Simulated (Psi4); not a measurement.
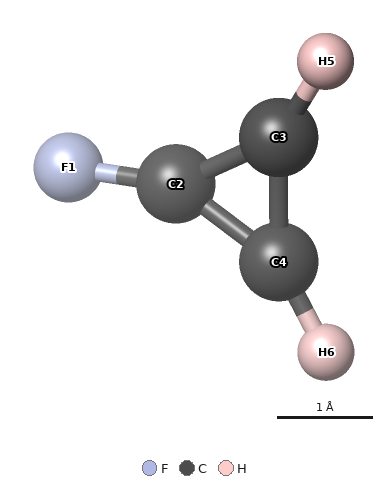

**Figure 1.** The starting structure (ball-and-stick view, seen at a tilt; atoms are numbered from 1 in the order of the input). Bond lengths as drawn: C–C 1.38 Å, C–F 1.25 Å and C–H 1.08 Å.

C₃H₂F (charge +1): molecular dynamics (part 1 of 2)

C₃H₂F, charge +1, SMILES Fc1c[cH+]1, computed with r2SCAN/def2-TZVP, RKS (Psi4 1.11).

The geometry comes from this level: GFN2-xTB.

**Input (run_ase.py)**
```python
import numpy as np
from ase.calculators.psi4 import Psi4
from ase import Atoms
from ase import units
from ase.md.velocitydistribution import MaxwellBoltzmannDistribution, Stationary
from ase.md.verlet import VelocityVerlet

atoms = Atoms(['F', 'C', 'C', 'C', 'H', 'H'], positions=[
    [-0.466690, -1.833010, 0.722760],
    [-0.178030, -0.700530, 0.276220],
    [0.660170, 0.122710, -0.455960],
    [-0.464080, 0.648280, 0.152430],
    [1.540110, 0.265140, -1.059800],
    [-1.091470, 1.497420, 0.364360],
])
calc = Psi4(atoms=atoms, method='r2scan', basis='def2-TZVP', memory='1600MB', num_threads=1, charge=1, multiplicity=1, label='calc', reference='rks')
atoms.calc = calc

MaxwellBoltzmannDistribution(atoms, temperature_K=1000.0, rng=np.random.default_rng(121))
Stationary(atoms)
dyn = VelocityVerlet(atoms, 1.0 * units.fs)
def show():
    ep, ek = atoms.get_potential_energy(), atoms.get_kinetic_energy()
    print(f'step {dyn.nsteps:3d}  Epot {ep:14.6f}  Ekin {ek:9.6f}  Etot {ep + ek:14.6f} eV  T {atoms.get_temperature():7.1f} K')
dyn.attach(show)
dyn.run(25)
```

Machine: 1 thread of AMD EPYC (Zen 5), 128 GiB of memory available, shared host.

Command:
```bash
python run_ase.py
```

**Output**
```
gradient() will perform analytic gradient computation.

   => Loading Basis Set <=

    Name: DEF2-TZVP
    Role: ORBITAL
    Keyword: BASIS

         ---------------------------------------------------------
                                   SCF
                              RKS Reference
                        1 Threads,   1525 MiB Core
         ---------------------------------------------------------

  ==> Geometry <==

    Molecular point group: c1
    Full point group: C1

    Geometry (in Angstrom), charge = 1, multiplicity = 1:

       Center              X                  Y                   Z               Mass
    ------------   -----------------  -----------------  -----------------  -----------------
         F           -0.343747708516    -1.332551339633     0.348152882887    18.998403162730
         C           -0.017068084485    -0.099452278841     0.094055461610    12.000000000000
         C            0.865251100259     0.779497036595    -0.439418015882    12.000000000000
         C           -0.394125914109     1.159475784290    -0.139343091138    12.000000000000
         H            1.910182157066     1.063393197643    -0.590281762387     1.007825032230
         H           -0.836610556777     2.153535313939    -0.201404354662     1.007825032230

  Running in c1 symmetry.

  Rotational constants: A =      1.08964  B =      0.23895  C =      0.19642 [cm^-1]
  Rotational constants: A =  32666.65090  B =   7163.47057  C =   5888.59511 [MHz]
  Nuclear repulsion =  101.027070598547255

  Charge       = 1
  Multiplicity = 1
  Electrons    = 28
  Nalpha       = 14
  Nbeta        = 14

  ==> Algorithm <==

  SCF Algorithm Type is DF.
  DIIS enabled.
  MOM disabled.
  Fractional occupation disabled.
  Guess Type is SAD.
  Energy threshold   = 1.00e-08
  Density threshold  = 1.00e-08
  Integral threshold = 1.00e-12

  ==> Primary Basis <==

  Basis Set: DEF2-TZVP
    Blend: DEF2-TZVP
    Number of shells: 52
    Number of basis functions: 136
    Number of Cartesian functions: 156
    Spherical Harmonics?: true
    Max angular momentum: 3

  ==> DFT Potential <==

   => LibXC <=

    Version 7.1.2

   => Composite Functional: R2SCAN <=

    r2SCAN Meta-GGA XC Functional  (0.1021/acs.jpclett.0c02405)

    Deriv               =              1
    GGA                 =           TRUE
    Meta                =           TRUE

    Exchange Hybrid     =          FALSE
    MP2 Hybrid          =          FALSE

   => Exchange Functionals <=

    1.0000   XC_MGGA_X_R2SCAN

   => Correlation Functionals <=

    1.0000   XC_MGGA_C_R2SCAN

   => LibXC Density Thresholds  <==

    XC_MGGA_C_R2SCAN:  1.00E-15
    XC_MGGA_X_R2SCAN:  1.00E-11

   => Molecular Quadrature <=

    Radial Scheme          =       TREUTLER
    Pruning Scheme         =           NONE
    Nuclear Scheme         =       TREUTLER

    Blocking Scheme        =         OCTREE
    BS radius alpha        =              1
    Pruning alpha          =              1
    Radial Points          =             75
    Spherical Points       =            302
    Total Points           =         130413
    Total Blocks           =           1040
    Max Points             =            256
    Max Functions          =            134
    Weights Tolerance      =       1.00E-15

   => Loading Basis Set <=

    Name: (DEF2-TZVP AUX)
    Role: JKFIT
    Keyword: DF_BASIS_SCF

  ==> Integral Setup <==

  DFHelper Memory: AOs need 0.051 GiB; user supplied 0.054 GiB.
  SCF_SUBTYPE=INCORE selected. In-core MEM_DF algorithm will be used.
  Using in-core AOs.

  ==> MemDFJK: Density-Fitted J/K Matrices <==

    J tasked:                   Yes
    K tasked:                    No
    wK tasked:                   No
    Memory [MiB]:                55
    Algorithm:                 Core
    Schwarz Cutoff:           1E-12
    Mask sparsity (%):       1.0272
    Fitting Condition:        1E-10

   => Auxiliary Basis Set <=

  Basis Set: (DEF2-TZVP AUX)
    Blend: DEF2-UNIVERSAL-JKFIT
    Number of shells: 112
    Number of basis functions: 338
    Number of Cartesian functions: 400
    Spherical Harmonics?: true
    Max angular momentum: 4

  Cached 100.0% of DFT collocation blocks in 1.064 [GiB].

  Minimum eigenvalue in the overlap matrix is 6.7037908751E-05.
  Reciprocal condition number of the overlap matrix is 8.8534614581E-06.
    Using symmetric orthogonalization.

  ==> Pre-Iterations <==

  SCF Guess: Superposition of Atomic Densities via on-the-fly atomic UHF (no occupation information).

   -------------------------
    Irrep   Nso     Nmo
   -------------------------
     A        136     136
   -------------------------
    Total     136     136
   -------------------------

  ==> Iterations <==

                           Total Energy        Delta E     RMS |[F,P]|

   @DF-RKS iter SAD:  -215.00306811274146   -2.15003e+02   0.00000e+00
   @DF-RKS iter   1:  -214.73519130405981    2.67877e-01   4.65509e-03 ADIIS/DIIS
   @DF-RKS iter   2:  -214.63093421936927    1.04257e-01   5.62643e-03 ADIIS/DIIS
   @DF-RKS iter   3:  -214.88961894785373   -2.58685e-01   1.93501e-03 ADIIS/DIIS
   @DF-RKS iter   4:  -214.91463787331384   -2.50189e-02   3.41578e-04 ADIIS/DIIS
   @DF-RKS iter   5:  -214.91522905726589   -5.91184e-04   1.40020e-04 ADIIS/DIIS
   @DF-RKS iter   6:  -214.91537200773826   -1.42950e-04   2.58138e-05 DIIS
   @DF-RKS iter   7:  -214.91537788631859   -5.87858e-06   3.20388e-06 DIIS
   @DF-RKS iter   8:  -214.91537797639646   -9.00779e-08   1.03270e-06 DIIS
   @DF-RKS iter   9:  -214.91537798505917   -8.66271e-09   4.07849e-07 DIIS
   @DF-RKS iter  10:  -214.91537798635053   -1.29137e-09   1.45273e-07 DIIS
   @DF-RKS iter  11:  -214.91537798655190   -2.01368e-10   1.03532e-08 DIIS
   @DF-RKS iter  12:  -214.91537798655256   -6.53699e-13   2.23976e-09 DIIS
  Energy and wave function converged.

  ==> Post-Iterations <==

   Electrons on quadrature grid:
      Ntotal   =   28.0000005692 ; deviation = 5.692e-07

    Orbital Energies [Eh]
    ---------------------

    Doubly Occupied:

       1A    -24.800325     2A    -10.464752     3A    -10.381466
       4A    -10.378764     5A     -1.485493     6A     -1.215812
       7A     -0.855295     8A     -0.837196     9A     -0.800388
      10A     -0.728448    11A     -0.713782    12A     -0.641039
      13A     -0.619196    14A     -0.588836

    Virtual:

      15A     -0.333949    16A     -0.311223    17A     -0.195062
      18A     -0.163141    19A     -0.102712    20A     -0.093380
      21A     -0.045171    22A     -0.015590    23A     -0.005126
      24A      0.020697    25A      0.071899    26A      0.092642
      27A      0.100364    28A      0.104335    29A      0.119733
      30A      0.188554    31A      0.197956    32A      0.234588
      33A      0.252045    34A      0.293278    35A      0.345733
      36A      0.365782    37A      0.391199    38A      0.406287
      39A      0.460693    40A      0.510909    41A      0.539113
      42A      0.560139    43A      0.574757    44A      0.681371
      45A      0.733450    46A      0.770159    47A      0.786495
      48A      0.798861    49A      0.827807    50A      0.849767
      51A      0.866261    52A      0.927413    53A      0.963764
      54A      1.072623    55A      1.120578    56A      1.134265
      57A      1.244587    58A      1.284217    59A      1.350311
      60A      1.363176    61A      1.370663    62A      1.477608
      63A      1.522745    64A      1.632261    65A      1.680054
      66A      1.735152    67A      1.764624    68A      1.785171
      69A      1.901197    70A      2.041793    71A      2.045771
      72A      2.074403    73A      2.112991    74A      2.168804
      75A      2.213713    76A      2.235855    77A      2.279667
      78A      2.332399    79A      2.374530    80A      2.405654
      81A      2.425845    82A      2.435457    83A      2.467895
      84A      2.485524    85A      2.605383    86A      2.636238
      87A      2.695877    88A      2.795770    89A      2.837520
      90A      2.856035    91A      2.869480    92A      2.897561
      93A      2.924864    94A      2.963007    95A      2.981752
      96A      3.007371    97A      3.033143    98A      3.113652
      99A      3.133100   100A      3.213729   101A      3.313294
     102A      3.372066   103A      3.432104   104A      3.519264
     105A      3.650640   106A      3.701611   107A      3.759367
     108A      3.871912   109A      4.031373   110A      4.088992
     111A      4.117091   112A      4.147972   113A      4.220078
     114A      4.323107   115A      4.346212   116A      4.634891
     117A      4.704201   118A      4.838292   119A      4.977484
     120A      5.140454   121A      6.684438   122A      6.685151
     123A      6.856579   124A      6.867014   125A      7.312569
     126A      7.420229   127A      7.511605   128A      8.128138
     129A      8.158999   130A      8.653292   131A      8.729666
     132A      8.830197   133A     21.913169   134A     22.173414
     135A     22.714333   136A     56.982083

    Final Occupation by Irrep:
              A
    DOCC [    14 ]
    NA   [    14 ]
    NB   [    14 ]

  @DF-RKS Final Energy:  -214.91537798655256

   => Energetics <=

    Nuclear Repulsion Energy =            101.0270705985472546
    One-Electron Energy =                -485.2813751197151646
    Two-Electron Energy =                 196.3779998170626868
    DFT Exchange-Correlation Energy =     -27.0390732824473261
    Empirical Dispersion Energy =           0.0000000000000000
    VV10 Nonlocal Energy =                  0.0000000000000000
    Total Energy =                       -214.9153779865525564

Computation Completed

Properties will be evaluated at   0.000000,   0.000000,   0.000000 [a0]

Properties computed using the SCF density matrix

 Multipole Moments:

 ------------------------------------------------------------------------------------
     Multipole            Electronic (a.u.)      Nuclear  (a.u.)        Total (a.u.)
 ------------------------------------------------------------------------------------

 L = 1.  Multiply by 2.5417464519 to convert [e a0] to [Debye]
 Dipole X            :         -0.8057851            1.3307165            0.5249313
 Dipole Y            :         -2.6691232            4.2728403            1.6037171
 Dipole Z            :          0.6959396           -1.0706131           -0.3746734
 Magnitude           :                                                    1.7285375

 ------------------------------------------------------------------------------------

	total time  =         15 seconds =       0.25 minutes

         ------------------------------------------------------------
                                   SCF GRAD
         ------------------------------------------------------------

  ==> Geometry <==

    Molecular point group: c1
    Full point group: C1

    Geometry (in Angstrom), charge = 1, multiplicity = 1:

       Center              X                  Y                   Z               Mass
    ------------   -----------------  -----------------  -----------------  -----------------
         F           -0.343747708516    -1.332551339633     0.348152882887    18.998403162730
         C           -0.017068084485    -0.099452278841     0.094055461610    12.000000000000
         C            0.865251100259     0.779497036595    -0.439418015882    12.000000000000
         C           -0.394125914109     1.159475784290    -0.139343091138    12.000000000000
         H            1.910182157066     1.063393197643    -0.590281762387     1.007825032230
         H           -0.836610556777     2.153535313939    -0.201404354662     1.007825032230

  Nuclear repulsion =  101.027070598547255

  ==> Basis Set <==

  Basis Set: DEF2-TZVP
    Blend: DEF2-TZVP
    Number of shells: 52
    Number of basis functions: 136
    Number of Cartesian functions: 156
    Spherical Harmonics?: true
    Max angular momentum: 3

  ==> DFJKGrad: Density-Fitted SCF Gradients <==

    Gradient:                    1
    J tasked:                  Yes
    K tasked:                   No
    wK tasked:                  No
    Integrals threads:           1
    Memory [MiB]:             1144
    Schwarz Cutoff:          1E-12
    Fitting Condition:       1E-10

   => Auxiliary Basis Set <=

  Basis Set: (DEF2-TZVP AUX)
    Blend: DEF2-UNIVERSAL-JKFIT
    Number of shells: 112
    Number of basis functions: 338
    Number of Cartesian functions: 400
    Spherical Harmonics?: true
    Max angular momentum: 4

  ==> DFT Potential <==

   => LibXC <=

    Version 7.1.2

   => Composite Functional: R2SCAN <=

    r2SCAN Meta-GGA XC Functional  (0.1021/acs.jpclett.0c02405)

    Deriv               =              1
    GGA                 =           TRUE
    Meta                =           TRUE

    Exchange Hybrid     =          FALSE
    MP2 Hybrid          =          FALSE

   => Exchange Functionals <=

    1.0000   XC_MGGA_X_R2SCAN

   => Correlation Functionals <=

    1.0000   XC_MGGA_C_R2SCAN

   => LibXC Density Thresholds  <==

    XC_MGGA_C_R2SCAN:  1.00E-15
    XC_MGGA_X_R2SCAN:  1.00E-11

   => Molecular Quadrature <=

    Radial Scheme          =       TREUTLER
    Pruning Scheme         =           NONE
    Nuclear Scheme         =       TREUTLER

    Blocking Scheme        =         OCTREE
    BS radius alpha        =              1
    Pruning alpha          =              1
    Radial Points          =             75
    Spherical Points       =            302
    Total Points           =         130413
    Total Blocks           =           1040
    Max Points             =            256
    Max Functions          =            134
    Weights Tolerance      =       1.00E-15

  -Total Gradient:
     Atom            X                  Y                   Z
    ------   -----------------  -----------------  -----------------
       1       -0.010053572237    -0.040806757170    -0.001146120232
       2        0.011564413623     0.061359648413     0.013291161109
       3       -0.039240362691     0.018239438998    -0.022581333710
       4        0.011344068295    -0.051426952855     0.005701628343
       5        0.008150694530     0.001539861076     0.010986354684
       6        0.018238613001     0.011113590962    -0.006311201951

	total time  =          2 seconds =       0.03 minutes
```

**Standard output**
```
step   0  Epot   -5848.508382  Ekin  0.923462  Etot   -5847.584920 eV  T  1190.7 K
step   1  Epot   -5848.413672  Ekin  0.838134  Etot   -5847.575538 eV  T  1080.7 K
step   2  Epot   -5848.265885  Ekin  0.703480  Etot   -5847.562406 eV  T   907.1 K
step   3  Epot   -5848.235358  Ekin  0.663249  Etot   -5847.572109 eV  T   855.2 K
step   4  Epot   -5848.202197  Ekin  0.622460  Etot   -5847.579737 eV  T   802.6 K
step   5  Epot   -5848.052903  Ekin  0.481469  Etot   -5847.571435 eV  T   620.8 K
step   6  Epot   -5847.892736  Ekin  0.330397  Etot   -5847.562339 eV  T   426.0 K
step   7  Epot   -5847.858233  Ekin  0.296654  Etot   -5847.561579 eV  T   382.5 K
step   8  Epot   -5847.969313  Ekin  0.400621  Etot   -5847.568692 eV  T   516.6 K
step   9  Epot   -5848.125389  Ekin  0.546337  Etot   -5847.579052 eV  T   704.4 K
step  10  Epot   -5848.180615  Ekin  0.596400  Etot   -5847.584215 eV  T   769.0 K
step  11  Epot   -5848.079979  Ekin  0.505026  Etot   -5847.574953 eV  T   651.2 K
step  12  Epot   -5847.974307  Ekin  0.411850  Etot   -5847.562457 eV  T   531.0 K
step  13  Epot   -5848.037863  Ekin  0.467670  Etot   -5847.570193 eV  T   603.0 K
step  14  Epot   -5848.173945  Ekin  0.592547  Etot   -5847.581397 eV  T   764.0 K
step  15  Epot   -5848.219920  Ekin  0.640248  Etot   -5847.579672 eV  T   825.5 K
step  16  Epot   -5848.184691  Ekin  0.611494  Etot   -5847.573197 eV  T   788.5 K
step  17  Epot   -5848.159214  Ekin  0.590236  Etot   -5847.568979 eV  T   761.0 K
step  18  Epot   -5848.203710  Ekin  0.634654  Etot   -5847.569056 eV  T   818.3 K
step  19  Epot   -5848.306499  Ekin  0.731985  Etot   -5847.574513 eV  T   943.8 K
step  20  Epot   -5848.372566  Ekin  0.789779  Etot   -5847.582787 eV  T  1018.3 K
step  21  Epot   -5848.281026  Ekin  0.700116  Etot   -5847.580910 eV  T   902.7 K
step  22  Epot   -5848.076705  Ekin  0.514612  Etot   -5847.562092 eV  T   663.5 K
```

The Psi4 run behind this (6 atoms in its input) took 7.6 min of wall time on one thread of AMD EPYC 9R45 (Zen 5). The machine was shared, so the time is rough.
